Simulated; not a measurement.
## Electronic structure of C$_{2}$H$_{4}$AlFO in real space

```xyz
9

O    -0.5607    1.9204   -0.0595
Al    0.3085    0.7616   -0.9469
C     0.3803   -0.9732   -0.1238
C    -0.2250   -1.1530    1.0414
F    -0.2299   -2.3231    1.6917
H    -0.6813    2.8247   -0.3420
H     0.9828    1.1327   -2.3291
H     0.8891   -1.8375   -0.5461
H    -0.7751   -0.3989    1.5973
```

Geometry: PBE0-D4/def2-TZVP.

Theory: RKS PBE0-D4/def2-TZVPP.

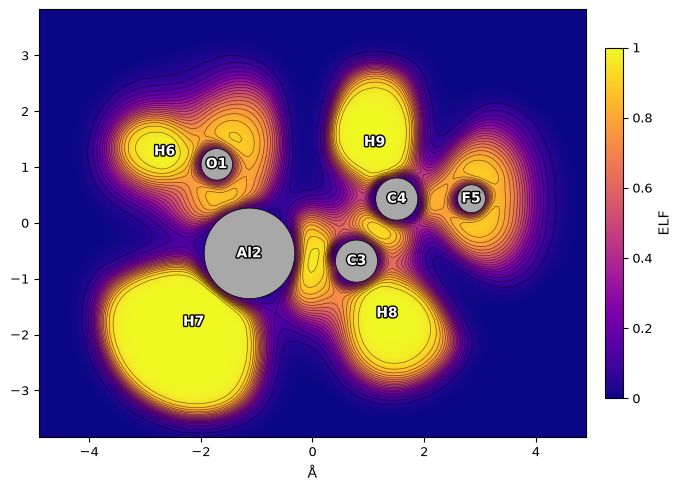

Figure 1. Electron localisation function on the molecular plane. Grey discs cover the atomic cores.

What do the fields say about this system?

Answer. The plane passes through O, Al, C, F and H nuclei.
C–C (1.33 Å): the ELF peaks at about 0.95 between the atoms; a short, multiple covalent bond.
C–F (1.34 Å): the ELF peaks at about 0.80 between the atoms: a shared but strongly polarised pair.
Al–O (1.70 Å): the ELF peaks at about 0.85 in the valence shell of O, 0.6 Å from its nucleus, and is about 0.50 at the midpoint.
C–Al (1.92 Å): the ELF peaks at about 0.95 between the atoms, as expected for a polar covalent bond.
O–H (0.96 Å): the ELF climbs to about 1 towards the hydrogen, as it does in any bond to H (an ordinary covalent bond to hydrogen).
The ELF also peaks beside F5 and O1, away from the bonds: lone-pair regions.

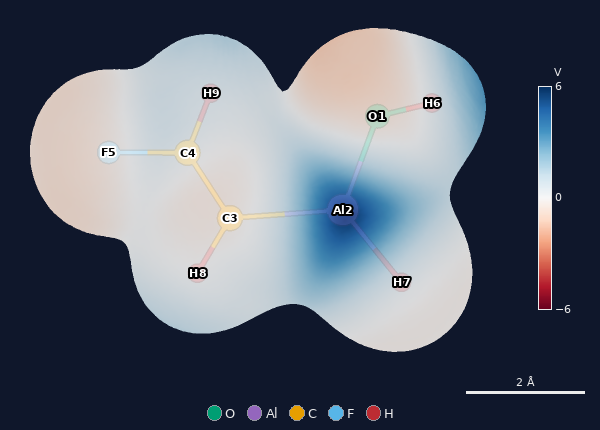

Figure 2. The molecular electrostatic potential painted on the density surface at 0.004 e/bohr³, seen across its widest extent; the colour scale runs from red (negative) to blue (positive).

Where is the surface potential most negative and most positive?

Answer. The most negative region (about −1.4 V) lies over O1, the most positive (about +5.3 V) over Al2. O1 is a likely acceptor of a hydrogen bond.

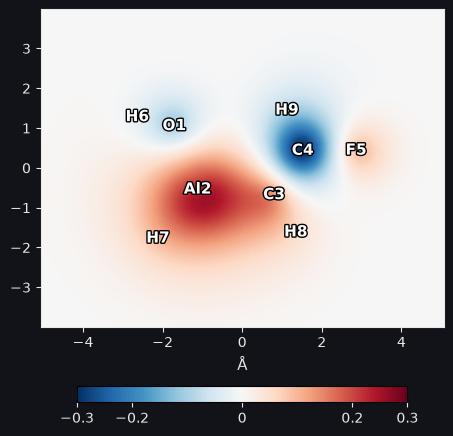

Figure 3. The LUMO on a plane 0.8 Å above the molecular plane (values in Å⁻³ᐟ²; the overall sign is arbitrary).

What is the character of this orbital?

Answer. By Hirshfeld shares it lies mainly on Al2 (about 50 %), C4 (about 20 %) and C3 (about 15 %); it changes sign across the molecular plane (π type); π-antibonding (a node) across C3–C4. Its energy is −1.12 eV.

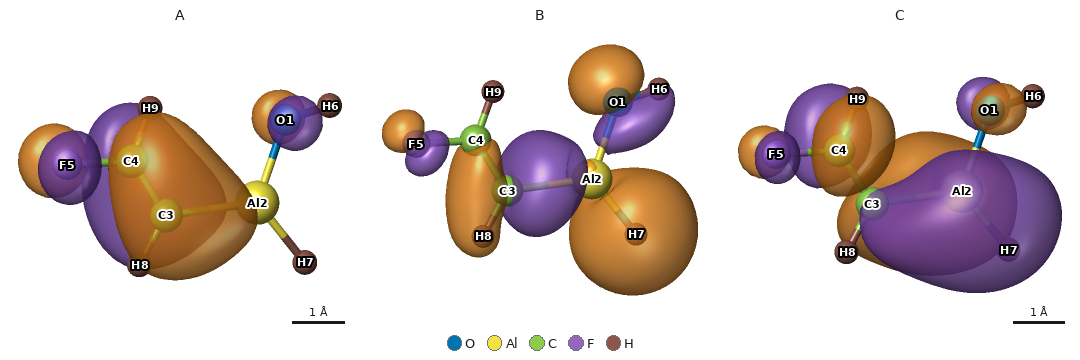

Figure 4. Three frontier orbitals at ±0.08 Å⁻³ᐟ² (orange and purple are the two phases), in no order.

Which picture is the HOMO−1, the HOMO and the LUMO?

Answer. B is the HOMO−1 (−8.55 eV). By Hirshfeld shares it lies mainly on H7 (about 35 %), Al2 (about 25 %), C3 (about 20 %) and O1 (about 15 %); it is symmetric in the molecular plane (an in-plane orbital: σ, lone-pair or in-plane π type). A is the HOMO (−7.81 eV). By Hirshfeld shares it lies mainly on C3 (about 40 %), C4 (about 30 %) and F5 (about 15 %); it changes sign across the molecular plane (π type); π-bonding across C3–C4; π-antibonding (a node) across C4–F5. C is the LUMO (−1.12 eV). It lies mainly on Al2 (about 50 %), C4 (about 20 %) and C3 (about 15 %); it changes sign across the molecular plane (π type); π-antibonding (a node) across C3–C4.

What is the HOMO–LUMO gap?

Answer. 6.69 eV between the orbital energies.

Cost: the PBE0-D4/def2-TZVPP single point behind this (9 atoms in its input) needed 3.2 s of wall time on 2 threads of Arm Neoverse V2. Command: `dft run in.yaml --threads 2 --pin off --events-out ev --progress --plain --max-ram 4352MiB`. The host was shared, so the time is rough. The program was a development build.
